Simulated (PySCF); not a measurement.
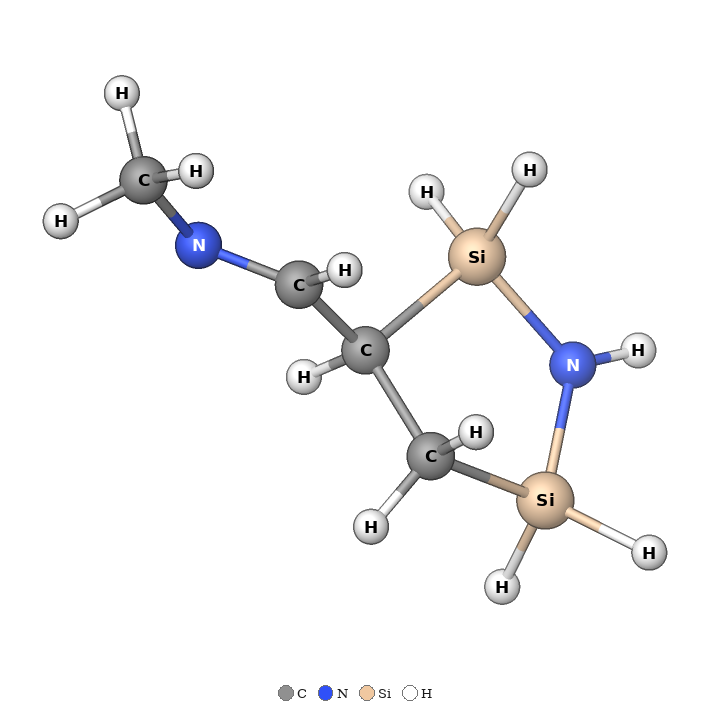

Ball-and-stick drawing of a structure. Every bond is drawn as one stick, whatever its order.

The geometry was computed by an optimisation with PBE0-D3(BJ)/def2-SVP. No frequency run is at hand to confirm it as a minimum.

Give the formula.

Answer. C4H12N2Si2, 20 atoms: 4 carbon, 12 hydrogen, 2 nitrogen and 2 silicon.

Give the symmetry (Schoenflies symbol).

Answer. C1.

Does it have rings?

Answer. Independent rings (smallest set): 1 of 5 members.

Write the SMILES.

Answer. C/N=C/[C@@H]1C[SiH2]N[SiH2]1

The parts below concern this one geometry. Atoms keep their numbers from picture to picture.

### Shape

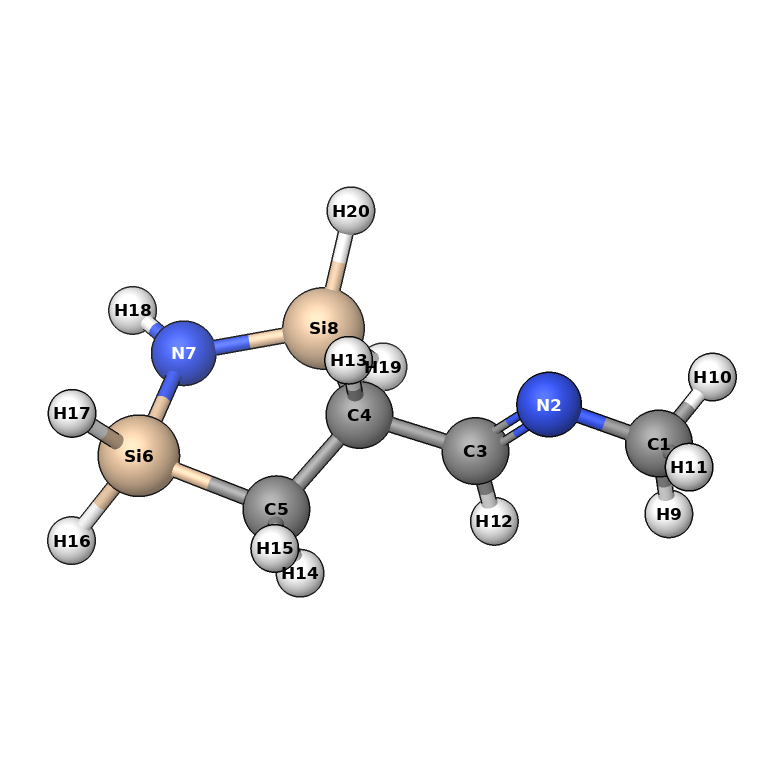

No frequency run is at hand to confirm it as a minimum.

How are the neighbours of atom 7 arranged?

Answer. N7 has 3 neighbours (Si6 at 1.75, Si8 at 1.74, H18 at 1.01 Å); the arrangement is trigonal planar.

What is the geometry at Si6?

Answer. Si6 has 4 neighbours (C5 at 1.89, N7 at 1.75, H16 at 1.50, H17 at 1.50 Å); the arrangement is tetrahedral.

Describe the coordination of atom 5.

Answer. C5 has 4 neighbours (C4 at 1.54, Si6 at 1.89, H14 at 1.11, H15 at 1.10 Å); the arrangement is tetrahedral.

What is the geometry at C4?

Answer. C4 has 4 neighbours (C3 at 1.49, C5 at 1.54, Si8 at 1.91, H13 at 1.10 Å); the arrangement is tetrahedral.

What is the dihedral angle C4–C5–Si6–N7?

Answer. 30° in size, that is syn (eclipsed).

### Core levels

No frequency run is at hand to confirm it as a minimum. Method: delta-SCF UKS SCAN, pcX-2 on the ionised atom, pcseg-1 elsewhere, spin-free X2C (PySCF 2.14.0).

Give the core-electron binding energies (to vacuum; p and d levels without spin–orbit splitting) of C1 1s, N2 1s, C3 1s, C4 1s, C5 1s, Si6 1s, Si6 2p, N7 1s, Si8 1s, Si8 2p.

```
atom  level  binding energy (eV)
  C1     1s                291.2
  N2     1s                404.0
  C3     1s                291.3
  C4     1s                290.2
  C5     1s                290.2
 Si6     1s               1846.6
 Si6     2p                106.9
  N7     1s                404.0
 Si8     1s               1846.5
 Si8     2p                106.8
```

### Electronic properties

No frequency run is at hand to confirm it as a minimum. Level of theory: PBE0/def2-SVPD in benzene (IEF-PCM) (PySCF 2.14.0). Excitations: vertical, linear response.

What does the calculation give?

- dipole moment: 1.71 D
- HOMO energy (Kohn–Sham orbital): −7.16 eV
- LUMO energy (Kohn–Sham orbital): −0.12 eV
- HOMO–LUMO gap: 7.03 eV
- mean static polarisability: 133.9 bohr³
- lowest vertical singlet excitation: 5.16 eV
- its oscillator strength: 0.002
- brightest of the 6 lowest singlets: 6.69 eV
- its oscillator strength: 0.20

### Ring current

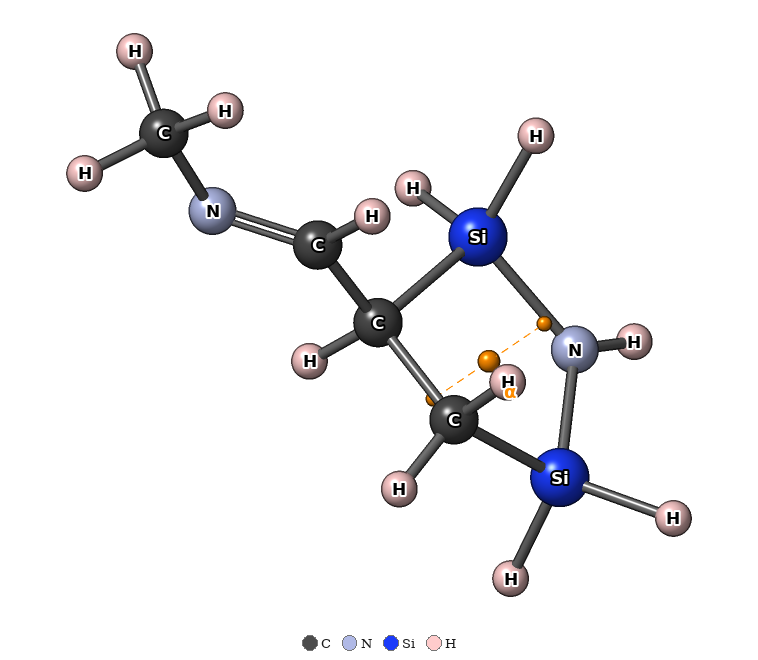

The small points mark where nucleus-independent chemical shifts (NICS) were computed: at the centre of each lettered ring and 1 Å above and below it. No frequency run is at hand to confirm it as a minimum. Level of theory: GIAO CAM-B3LYP/pcSseg-1 NMR shielding, non-relativistic, gas phase (PySCF 2.14.0).

Give NICS(0), NICS(1) and the out-of-plane component NICS(1)zz for each ring (means of the two sides).

```tsv
ring	members	NICS(0)	NICS(1)	NICS(1)zz
α	C2NSi2	−5.3	−2.9	−0.9
```

Values in ppm.

What do the values say about the ring currents?

Answer. Ring α: weak, as in a non-aromatic ring. NICS is one index among several.

Run times: 4 timed runs behind this (inputs of 20 atoms) took 96 s to 5.9 min of wall time each, on one thread of Arm Neoverse N1. For example: CAM-B3LYP/pcSseg-1 NMR shielding, 96 s; TDDFT PBE0/def2-SVPD, 1.9 min; PBE0-D3(BJ)/def2-SVP geometry optimisation, 5 min. This isn't a like-for-like benchmark. The hosts were shared with other jobs, which can slow a run.
